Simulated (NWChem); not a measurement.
## Run report: BH₂F (charge −1), energy and gradient calculation (part 1 of 2)

BH₂F, charge −1, multiplicity 2, SMILES [BH2-]F, computed with SVWN5/cc-pVDZ, UKS (NWChem 7.3.0).

The geometry comes from this level: GFN2-xTB.

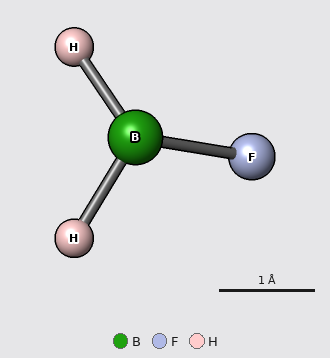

The structure as given in the input (ball-and-stick view, seen at a tilt). Bond lengths as drawn: B–F 1.50 Å and B–H 1.24 Å.

Input:
```
echo
start geom
title "BFH2"
memory stack 880 mb heap 220 mb global 1100 mb
charge -1

geometry units angstroms noautosym nocenter noautoz
 B       -0.086340       0.304430       0.102380
 F        1.031910      -0.468820       0.732960
 H       -1.140340      -0.333670       0.256190
 H        0.194760       0.498060      -1.091520
end

basis "ao basis" spherical bse
 * library cc-pVDZ
end

dft
 xc slater vwn_5
 mult 2
 grid xfine
 convergence energy 1e-08
 iterations 100
 mulliken
 noprint "final vectors analysis"
end

task dft gradient
```

Command:
```bash
nwchem geom.nw > geom.out
```

What the program printed:
```
============================== echo of input deck ==============================
echo
start geom
title "BFH2"
memory stack 880 mb heap 220 mb global 1100 mb
charge -1

geometry units angstroms noautosym nocenter noautoz
 B       -0.086340       0.304430       0.102380
 F        1.031910      -0.468820       0.732960
 H       -1.140340      -0.333670       0.256190
 H        0.194760       0.498060      -1.091520
end

basis "ao basis" spherical bse
 * library cc-pVDZ
end

dft
 xc slater vwn_5
 mult 2
 grid xfine
 convergence energy 1e-08
 iterations 100
 mulliken
 noprint "final vectors analysis"
end

task dft gradient
================================================================================

             Northwest Computational Chemistry Package (NWChem) 7.3.0
             --------------------------------------------------------

           Job information
           ---------------

    nwchem branch   = 7.3.0
    use scalapack   = T
    input           = geom.nw
    prefix          = geom.
    data base       = ./geom.db
    status          = startup
    nproc           =        1

           Memory information
           ------------------

    heap     =     28835840 doubles =      220.0 Mbytes
    stack    =    115343357 doubles =      880.0 Mbytes
    global   =    144179200 doubles =     1100.0 Mbytes (distinct from heap & stack)
    total    =    288358397 doubles =     2200.0 Mbytes
    verify   = yes
    hardfail = no

           Directory information
           ---------------------

  0 permanent = .
  0 scratch   = .

                                NWChem Input Module
                                -------------------

                                       BFH2
                                       ----

 Scaling coordinates for geometry "geometry" by  1.889725989
 (inverse scale =  0.529177249)

                             Geometry "geometry" -> ""
                             -------------------------

 Output coordinates in angstroms (scale by  1.889725989 to convert to a.u.)

  No.       Tag          Charge          X              Y              Z
 ---- ---------------- ---------- -------------- -------------- --------------
    1 B                    5.0000    -0.08634000     0.30443000     0.10238000
    2 F                    9.0000     1.03191000    -0.46882000     0.73296000
    3 H                    1.0000    -1.14034000    -0.33367000     0.25619000
    4 H                    1.0000     0.19476000     0.49806000    -1.09152000

      Atomic Mass
      -----------

      B                 11.009310
      F                 18.998400
      H                  1.007825

 Effective nuclear repulsion energy (a.u.)      24.6815933637

            Nuclear Dipole moment (a.u.)
            ----------------------------
        X                 Y               Z
 ---------------- ---------------- ----------------
    14.9475624943    -4.7863735729    11.8546479688

            XYZ format geometry
            -------------------
     4
 geometry
 B                    -0.08634000     0.30443000     0.10238000
 F                     1.03191000    -0.46882000     0.73296000
 H                    -1.14034000    -0.33367000     0.25619000
 H                     0.19476000     0.49806000    -1.09152000

 ==============================================================================
                                internuclear distances
 ------------------------------------------------------------------------------
       center one      |      center two      | atomic units |  angstroms
 ------------------------------------------------------------------------------
    2 F                |   1 B                |     2.83209  |     1.49868
    3 H                |   1 B                |     2.34642  |     1.24167
    4 H                |   1 B                |     2.34654  |     1.24174
 ------------------------------------------------------------------------------
                         number of included internuclear distances:          3
 ==============================================================================

 ==============================================================================
                                 internuclear angles
 ------------------------------------------------------------------------------
        center 1       |       center 2       |       center 3       |  degrees
 ------------------------------------------------------------------------------
    2 F                |   1 B                |   3 H                |   108.43
    2 F                |   1 B                |   4 H                |   108.43
    3 H                |   1 B                |   4 H                |   113.04
 ------------------------------------------------------------------------------
                            number of included internuclear angles:          3
 ==============================================================================

 Summary of "ao basis" -> "" (spherical)
 ------------------------------------------------------------------------------
       Tag                 Description            Shells   Functions and Types
 ---------------- ------------------------------  ------  ---------------------
 *                          cc-pVDZ                   on all atoms

                                 NWChem DFT Module
                                 -----------------

                                       BFH2

                      Basis "ao basis" -> "ao basis" (spherical)
                      -----
  [basis functions not shown]

 Summary of "ao basis" -> "ao basis" (spherical)
 ------------------------------------------------------------------------------
       Tag                 Description            Shells   Functions and Types
 ---------------- ------------------------------  ------  ---------------------
 B                          cc-pVDZ                  6       14   3s2p1d
 F                          cc-pVDZ                  6       14   3s2p1d
 H                          cc-pVDZ                  3        5   2s1p

 Summary of "ao basis" -> "ao basis" (spherical)
 ------------------------------------------------------------------------------
       Tag                 Description            Shells   Functions and Types
 ---------------- ------------------------------  ------  ---------------------
 B                          cc-pVDZ                  6       14   3s2p1d
 F                          cc-pVDZ                  6       14   3s2p1d
 H                          cc-pVDZ                  3        5   2s1p

  Caching 1-el integrals
  itol2e modified to match energy
  convergence criterion.
  tol_rho modified to match energy
  convergence criterion.

            General Information
            -------------------
          SCF calculation type: DFT
          Wavefunction type:  spin polarized.
          No. of atoms     :     4
          No. of electrons :    17
           Alpha electrons :     9
            Beta electrons :     8
          Charge           :    -1
          Spin multiplicity:     2
          Use of symmetry is: off; symmetry adaption is: off
          Maximum number of iterations: 100
          AO basis - number of functions:    38
                     number of shells:    18
          Convergence on energy requested:  1.00D-08
          Convergence on density requested:  1.00D-05
          Convergence on gradient requested:  5.00D-04

              XC Information
              --------------
                        Slater Exchange Functional  1.000 local
                      VWN V Correlation Functional  1.000 local

             Grid Information
             ----------------
          Grid used for XC integration:  xfine
          Radial quadrature: Mura-Knowles
          Angular quadrature: Lebedev.
          Tag              B.-S. Rad. Rad. Pts. Rad. Cut. Ang. Pts.
          ---              ---------- --------- --------- ---------
          B                   0.85      100           7.0      1454
          F                   0.50      100           8.0      1454
          H                   0.35      100           8.0      1202
          Grid pruning is: on
          Number of quadrature shells:   400
          Spatial weights used:  Erf1

          Convergence Information
          -----------------------
          Convergence aids based upon iterative change in
          total energy or number of iterations.
          Levelshifting, if invoked, occurs when the
          HOMO/LUMO gap drops below (HL_TOL):  1.00D-02
          DIIS, if invoked, will attempt to extrapolate
          using up to (NFOCK): 10 stored Fock matrices.

                    Damping( 0%)  Levelshifting(0.5)       DIIS
                  --------------- ------------------- ---------------
          dE  on:    start            ASAP                start
          dE off:    2 iters        100 iters           100 iters

      Screening Tolerance Information
      -------------------------------
          Density screening/tol_rho:  1.00D-11
          AO Gaussian exp screening on grid/accAOfunc:  18
          CD Gaussian exp screening on grid/accCDfunc:  20
          XC Gaussian exp screening on grid/accXCfunc:  20
          Schwarz screening/accCoul:  1.00D-09

      Superposition of Atomic Density Guess
      -------------------------------------

 Sum of atomic energies:        -124.91537089

 Renormalizing density from      16.00 to     17

      Non-variational initial energy
      ------------------------------
```

Timing: the NWChem run behind this (4 atoms in its input) took 3.6 s of wall time on one thread of Intel Xeon 6975P-C (Granite Rapids). The host was shared with other jobs, which can slow a run.
